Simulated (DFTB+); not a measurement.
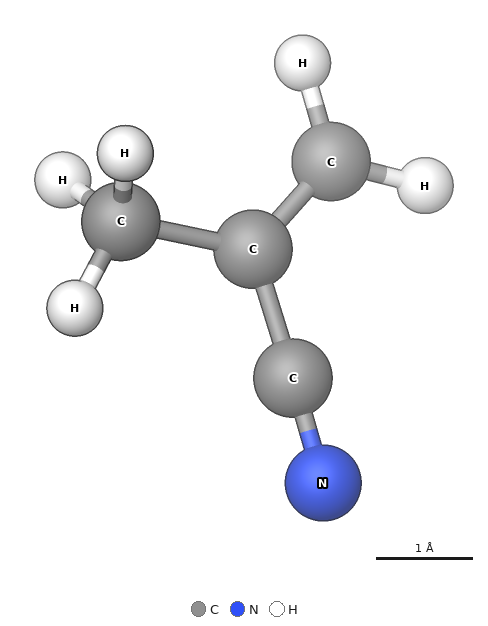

**Figure 1.** The structure as given in the input (ball-and-stick view, seen at a tilt). Bond lengths as drawn: C–C 1.33 to 1.50 Å, C–H 1.08 to 1.09 Å and C–N 1.15 Å.

## Geometry relaxation of C4H5N

C4H5N (methacrylonitrile), SMILES C=C(C)C#N, computed with DFTB2, R-SCC (DFTB+ 25.1).

The geometry comes from this level: GFN2-xTB.

## Input file (dftb_in.hsd)
```
# DFTB2 geometry optimisation
Geometry = {
  TypeNames = {
    "C" "N" "H"
  }
  TypesAndCoordinates [Angstrom] = {
    1 -1.327820 0.236600 0.511430
    1 -0.175540 0.132480 -0.147530
    1 1.046990 -0.557520 0.390230
    1 -0.048520 0.693390 -1.442080
    2 0.074290 1.135650 -2.492630
    3 -2.179900 0.740970 0.089050
    3 -1.446100 -0.183430 1.496440
    3 0.819800 -1.597470 0.621040
    3 1.378290 -0.071990 1.306980
    3 1.858500 -0.528690 -0.332930
  }
}
Driver = GeometryOptimisation {
  Optimiser = Rational {}
  MaxSteps = 200
  Convergence = {
    GradElem = 0.001
  }
  AppendGeometries = Yes
}
Hamiltonian = DFTB {
  SCC = Yes
  SlaterKosterFiles = Type2FileNames {
    Prefix = "slakos/"
    Separator = ""
    Suffix = ".spl"
    LowerCaseTypeName = Yes
  }
  MaxAngularMomentum = {
    C = "p"
    N = "p"
    H = "s"
  }
  Charge = 0
  SCCTolerance = 1e-08
}
Analysis = {
  PrintForces = Yes
}
Options = {
  WriteResultsTag = Yes
}
InputVersion = 25.1
```

Machine: 1 thread of Intel Xeon (Granite Rapids), 32 GiB of memory available, shared host.

Run as:
```bash
dftb+ > dftb.out
```

## What the program printed
```
|  DFTB+ development version (commit: a23bfb2)

Reading input file 'dftb_in.hsd'
Parser version: 14

--------------------------------------------------------------------------------
Reading SK-files:
./slakos/cc.spl
./slakos/cn.spl
./slakos/ch.spl
./slakos/nn.spl
./slakos/nh.spl
./slakos/hh.spl
Done.

Processed input in HSD format written to 'dftb_pin.hsd'

Starting initialization...
--------------------------------------------------------------------------------
OpenMP threads:              1
Chosen random seed:          385650907
Current stacksize:           unlimited
Mode:                        Geometry optimisation relaxation
Self consistent charges:     Yes
SCC-tolerance:                 0.100000E-07
Max. scc iterations:                    100
Shell resolved Hubbard:      No
Spin polarisation:           No
Nr. of up electrons:            13.000000
Nr. of down electrons:          13.000000
Periodic boundaries:         No
Electronic solver:           Relatively robust
Mixer:                       Broyden mixer
Mixing parameter:                  0.200000
Nr. of chrg. vec. in memory:            100
Max. SCC-cycles:                        100
Max. nr. of geometry steps:             200
Electronic temperature:              0.100000E-07 H      0.272114E-06 eV
Initial charges:             Set automatically (system chrg:   0.000E+00)
Included shells:             C:  s, p
                             N:  s, p
                             H:  s
Extra options:
                             Mulliken analysis
                             Force calculation
Force type                   original

--------------------------------------------------------------------------------

***  Geometry step: 0

 iSCC Total electronic   Diff electronic      SCC error
    1   -0.11569174E+02    0.00000000E+00    0.54761017E+00
    2   -0.11583364E+02   -0.11569174E+02    0.28060090E+00
    3   -0.11588268E+02   -0.14189921E-01    0.10158785E+00
    4   -0.11588472E+02   -0.49044197E-02    0.15733206E-01
    5   -0.11588500E+02   -0.20320248E-03    0.94619560E-02
    6   -0.11588504E+02   -0.28339059E-04    0.97902489E-03
    7   -0.11588504E+02   -0.38384512E-05    0.32942990E-03
    8   -0.11588504E+02   -0.92656196E-07    0.29052694E-04
    9   -0.11588504E+02   -0.62536785E-08    0.13224001E-04
   10   -0.11588504E+02   -0.73125506E-10    0.13867610E-05
   11   -0.11588504E+02   -0.11308288E-10    0.81722173E-07
   12   -0.11588504E+02   -0.19184654E-12    0.42064441E-08

Total Energy:                      -11.0988622677 H         -302.0154 eV
Extrapolated to 0K:                -11.0988622677 H         -302.0154 eV
Total Mermin free energy:          -11.0988622677 H         -302.0154 eV
Force related energy:              -11.0988622677 H         -302.0154 eV

total energy  -1.1098862E+01 H       energy change -1.1098862E+01 H
gradient norm  4.1345476E-02 H/a0    max. gradient  2.1760714E-02 H/a0
step length    0.0000000E+00 a0      max. step      0.0000000E+00 a0

--------------------------------------------------------------------------------

***  Geometry step: 1

 iSCC Total electronic   Diff electronic      SCC error
    1   -0.11591086E+02    0.00000000E+00    0.82745123E-02
    2   -0.11591089E+02   -0.25820780E-02    0.50772097E-02
    3   -0.11591090E+02   -0.30024481E-05    0.11437286E-02
    4   -0.11591090E+02   -0.13447311E-05    0.11913949E-03
    5   -0.11591090E+02   -0.71636521E-07    0.65628059E-04
    6   -0.11591090E+02   -0.94409280E-09    0.28652056E-04
    7   -0.11591090E+02   -0.16489388E-09    0.14198132E-05
    8   -0.11591090E+02   -0.30331293E-10    0.10529556E-06
    9   -0.11591090E+02   -0.37125858E-12    0.17397868E-07
   10   -0.11591090E+02    0.00000000E+00    0.21800585E-08

Total Energy:                      -11.0995896495 H         -302.0352 eV
Extrapolated to 0K:                -11.0995896495 H         -302.0352 eV
Total Mermin free energy:          -11.0995896495 H         -302.0352 eV
Force related energy:              -11.0995896495 H         -302.0352 eV

total energy  -1.1099590E+01 H       energy change -7.2738179E-04 H
gradient norm  3.7895925E-02 H/a0    max. gradient  2.6547345E-02 H/a0
step length    4.1275038E-02 a0      max. step      2.1723641E-02 a0

--------------------------------------------------------------------------------

***  Geometry step: 2

 iSCC Total electronic   Diff electronic      SCC error
    1   -0.11562562E+02    0.00000000E+00    0.38948956E-02
    2   -0.11562563E+02    0.28527965E-01    0.26920429E-02
    3   -0.11562563E+02   -0.62913802E-06    0.57483311E-03
    4   -0.11562563E+02   -0.39861531E-06    0.43069841E-04
    5   -0.11562563E+02   -0.24705217E-07    0.96567093E-05
    6   -0.11562563E+02   -0.18686208E-09    0.61315033E-05
    7   -0.11562563E+02   -0.74713569E-11    0.82011440E-06
    8   -0.11562563E+02   -0.17816859E-11    0.14071690E-07
    9   -0.11562563E+02   -0.35527137E-13    0.86399510E-09

Total Energy:                      -11.0999200368 H         -302.0442 eV
Extrapolated to 0K:                -11.0999200368 H         -302.0442 eV
Total Mermin free energy:          -11.0999200368 H         -302.0442 eV
Force related energy:              -11.0999200368 H         -302.0442 eV

total energy  -1.1099920E+01 H       energy change -3.3038730E-04 H
gradient norm  2.9837149E-02 H/a0    max. gradient  1.7182800E-02 H/a0
step length    3.8439878E-02 a0      max. step      2.6470610E-02 a0

--------------------------------------------------------------------------------

***  Geometry step: 3

 iSCC Total electronic   Diff electronic      SCC error
    1   -0.11568134E+02    0.00000000E+00    0.42796402E-02
    2   -0.11568135E+02   -0.55704851E-02    0.26325278E-02
    3   -0.11568135E+02   -0.62497926E-06    0.55854828E-03
    4   -0.11568135E+02   -0.26548180E-06    0.82346467E-04
    5   -0.11568135E+02   -0.17338513E-07    0.27816780E-04
    6   -0.11568135E+02   -0.42450665E-09    0.14591887E-04
    7   -0.11568135E+02   -0.25250912E-10    0.11699899E-05
    8   -0.11568135E+02   -0.60662586E-11    0.80812720E-07
    9   -0.11568135E+02   -0.14210855E-12    0.30555186E-08

Total Energy:                      -11.1002362382 H         -302.0528 eV
Extrapolated to 0K:                -11.1002362382 H         -302.0528 eV
Total Mermin free energy:          -11.1002362382 H         -302.0528 eV
Force related energy:              -11.1002362382 H         -302.0528 eV

total energy  -1.1100236E+01 H       energy change -3.1620139E-04 H
gradient norm  1.1695660E-02 H/a0    max. gradient  5.8736584E-03 H/a0
step length    1.9702519E-02 a0      max. step      9.3166879E-03 a0

--------------------------------------------------------------------------------

***  Geometry step: 4

 iSCC Total electronic   Diff electronic      SCC error
    1   -0.11566592E+02    0.00000000E+00    0.36005712E-02
    2   -0.11566592E+02    0.15429589E-02    0.21070666E-02
    3   -0.11566593E+02   -0.56934570E-06    0.75406707E-03
    4   -0.11566593E+02   -0.21225144E-06    0.55824254E-04
    5   -0.11566593E+02   -0.10644426E-07    0.21496246E-04
    6   -0.11566593E+02   -0.23588065E-09    0.70513990E-05
    7   -0.11566593E+02   -0.15273116E-10    0.94063554E-06
    8   -0.11566593E+02   -0.30180303E-11    0.23644976E-07
    9   -0.11566593E+02   -0.49737992E-13    0.12880820E-08

Total Energy:                      -11.1003613116 H         -302.0562 eV
Extrapolated to 0K:                -11.1003613116 H         -302.0562 eV
Total Mermin free energy:          -11.1003613116 H         -302.0562 eV
Force related energy:              -11.1003613116 H         -302.0562 eV

total energy  -1.1100361E+01 H       energy change -1.2507333E-04 H
gradient norm  5.5264027E-03 H/a0    max. gradient  3.5946346E-03 H/a0
step length    2.2035847E-02 a0      max. step      9.8233786E-03 a0

--------------------------------------------------------------------------------

***  Geometry step: 5

 iSCC Total electronic   Diff electronic      SCC error
    1   -0.11563468E+02    0.00000000E+00    0.12277614E-02
    2   -0.11563468E+02    0.31245084E-02    0.74869435E-03
    3   -0.11563468E+02   -0.52012812E-07    0.17944206E-03
    4   -0.11563468E+02   -0.25830596E-07    0.32002932E-04
    5   -0.11563468E+02   -0.17989770E-08    0.97454490E-05
    6   -0.11563468E+02   -0.34537706E-10    0.51632395E-06
    7   -0.11563468E+02   -0.39452885E-11    0.24566057E-06
    8   -0.11563468E+02   -0.51514348E-13    0.15718046E-07
    9   -0.11563468E+02   -0.88817842E-14    0.10610366E-08

Total Energy:                      -11.1003929641 H         -302.0571 eV
Extrapolated to 0K:                -11.1003929641 H         -302.0571 eV
Total Mermin free energy:          -11.1003929641 H         -302.0571 eV
Force related energy:              -11.1003929641 H         -302.0571 eV

total energy  -1.1100393E+01 H       energy change -3.1652530E-05 H
gradient norm  3.7705828E-03 H/a0    max. gradient  1.7561214E-03 H/a0
step length    1.3118726E-02 a0      max. step      6.3732184E-03 a0

--------------------------------------------------------------------------------

***  Geometry step: 6

 iSCC Total electronic   Diff electronic      SCC error
    1   -0.11561897E+02    0.00000000E+00    0.35900235E-03
    2   -0.11561897E+02    0.15708495E-02    0.28776270E-03
    3   -0.11561897E+02   -0.99715738E-08    0.99513589E-04
    4   -0.11561897E+02   -0.82220790E-08    0.24124635E-04
    5   -0.11561897E+02   -0.37945824E-09    0.20569644E-05
    6   -0.11561897E+02   -0.25096369E-10    0.18146566E-06
    7   -0.11561897E+02   -0.83311136E-12    0.13610737E-06
    8   -0.11561897E+02   -0.71054274E-14    0.76828535E-08

Total Energy:                      -11.1004079508 H         -302.0575 eV
Extrapolated to 0K:                -11.1004079508 H         -302.0575 eV
Total Mermin free energy:          -11.1004079508 H         -302.0575 eV
Force related energy:              -11.1004079508 H         -302.0575 eV

total energy  -1.1100408E+01 H       energy change -1.4986745E-05 H
gradient norm  2.6019100E-03 H/a0    max. gradient  9.4946556E-04 H/a0
step length    7.7313103E-03 a0      max. step      3.6984822E-03 a0

Geometry converged

--------------------------------------------------------------------------------
--------------------------------------------------------------------------------
SCC                                    +       0.02 ( 83.2%)       0.02 ( 84.0%)
--------------------------------------------------------------------------------
Missing                                +       0.00 ( 16.8%)       0.00 ( 16.0%)
Total                                  =       0.02 (100.0%)       0.03 (100.0%)
--------------------------------------------------------------------------------
```

## Trajectory as extended XYZ (Å, eV, eV/Å), 7 frames, from step=0 to step=6
```
10
Properties=species:S:1:pos:R:3 step=0 energy=-302.01543
C    -1.3278    0.2366    0.5114
C    -0.1755    0.1325   -0.1475
C     1.0470   -0.5575    0.3902
C    -0.0485    0.6934   -1.4421
N     0.0743    1.1357   -2.4926
H    -2.1799    0.7410    0.0891
H    -1.4461   -0.1834    1.4964
H     0.8198   -1.5975    0.6210
H     1.3783   -0.0720    1.3070
H     1.8585   -0.5287   -0.3329
10
Properties=species:S:1:pos:R:3 step=1 energy=-302.03522
C    -1.3317    0.2361    0.5154
C    -0.1669    0.1262   -0.1407
C     1.0419   -0.5552    0.3890
C    -0.0476    0.6983   -1.4536
N     0.0746    1.1369   -2.4955
H    -2.1839    0.7436    0.0865
H    -1.4465   -0.1857    1.5015
H     0.8199   -1.6004    0.6220
H     1.3798   -0.0711    1.3097
H     1.8604   -0.5288   -0.3343
10
Properties=species:S:1:pos:R:3 step=2 energy=-302.04421
C    -1.3322    0.2351    0.5180
C    -0.1637    0.1236   -0.1374
C     1.0399   -0.5547    0.3892
C    -0.0476    0.6979   -1.4528
N     0.0761    1.1430   -2.5095
H    -2.1888    0.7469    0.0832
H    -1.4475   -0.1887    1.5087
H     0.8201   -1.6038    0.6232
H     1.3816   -0.0703    1.3128
H     1.8620   -0.5289   -0.3354
10
Properties=species:S:1:pos:R:3 step=3 energy=-302.05282
C    -1.3305    0.2345    0.5181
C    -0.1686    0.1263   -0.1395
C     1.0434   -0.5569    0.3913
C    -0.0467    0.6995   -1.4571
N     0.0760    1.1432   -2.5097
H    -2.1901    0.7479    0.0820
H    -1.4483   -0.1902    1.5125
H     0.8205   -1.6050    0.6238
H     1.3824   -0.0704    1.3139
H     1.8620   -0.5290   -0.3353
10
Properties=species:S:1:pos:R:3 step=4 energy=-302.05622
C    -1.3333    0.2343    0.5206
C    -0.1696    0.1288   -0.1440
C     1.0454   -0.5585    0.3933
C    -0.0458    0.7012   -1.4618
N     0.0761    1.1446   -2.5124
H    -2.1912    0.7489    0.0807
H    -1.4493   -0.1923    1.5177
H     0.8213   -1.6072    0.6250
H     1.3840   -0.0706    1.3160
H     1.8624   -0.5292   -0.3352
10
Properties=species:S:1:pos:R:3 step=5 energy=-302.05708
C    -1.3336    0.2341    0.5212
C    -0.1706    0.1294   -0.1446
C     1.0450   -0.5585    0.3936
C    -0.0454    0.7022   -1.4646
N     0.0763    1.1462   -2.5157
H    -2.1919    0.7494    0.0802
H    -1.4499   -0.1936    1.5210
H     0.8221   -1.6088    0.6261
H     1.3852   -0.0709    1.3176
H     1.8629   -0.5296   -0.3348
10
Properties=species:S:1:pos:R:3 step=6 energy=-302.05749
C    -1.3339    0.2340    0.5217
C    -0.1712    0.1300   -0.1454
C     1.0438   -0.5580    0.3936
C    -0.0455    0.7028   -1.4660
N     0.0764    1.1471   -2.5177
H    -2.1916    0.7491    0.0806
H    -1.4503   -0.1939    1.5220
H     0.8230   -1.6095    0.6269
H     1.3861   -0.0716    1.3184
H     1.8631   -0.5301   -0.3341
```

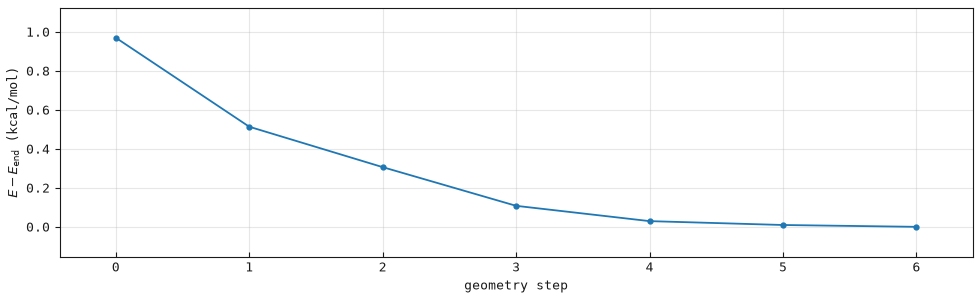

**Figure 2.** Progress of the relaxation, step by step (steps are counted from 0).

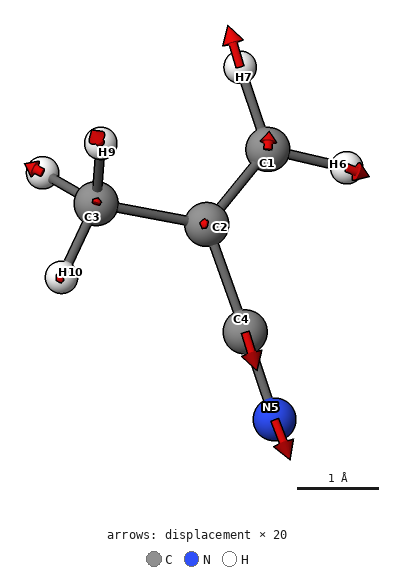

**Figure 3.** The starting structure with the displacements as red arrows, magnified 20 times (ball-and-stick view, seen at a tilt). The two geometries are laid on each other by the best rigid fit. The largest moves after the best rigid fit, 0.028 Å, are those of N5 and H7. By element the largest moves are H 0.028 Å, N 0.028 Å, C 0.026 Å. Among the contacts that change: C2–C4 1.417 → 1.445 Å, C1–H6 1.076 → 1.093 Å, C1–C2 1.331 → 1.345 Å, C3–H10 1.087 → 1.096 Å. The energy falls by 0.97 kcal/mol in 6 geometry steps. (Atoms are counted from 1 in the order of the input.)

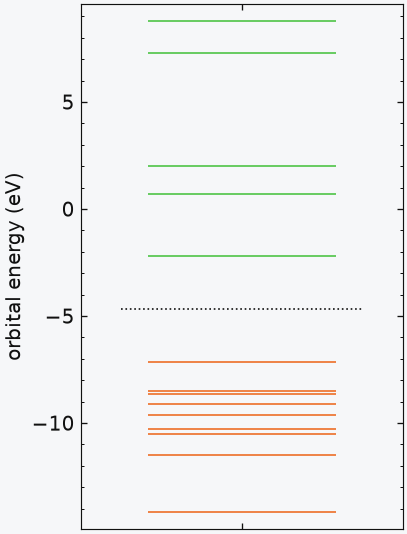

**Figure 4.** Orbital energies near the frontier; the dotted line parts filled from empty levels, and levels within 0.02 eV of each other stand side by side. Highest filled −7.14 eV, lowest empty −2.22 eV, 4.92 eV apart.

## Results in brief

| quantity | value |
| --- | --- |
| outcome | converged |
| Mermin free energy | −11.100408 hartree |
| basis functions | 25 |
| largest force | 0.058 eV/Å |
| HOMO | −7.14 eV |
| LUMO | −2.22 eV |
| dipole moment | 2.58 D |
| peak memory | 0.071 GiB |

## Remarks

Settings chosen away from the usual ones: gtol.

Time and hardware: the DFTB+ run behind this (10 atoms in its input) took 0.08 s on one thread of Intel Xeon 6975P-C (Granite Rapids). The machine was shared with other jobs.
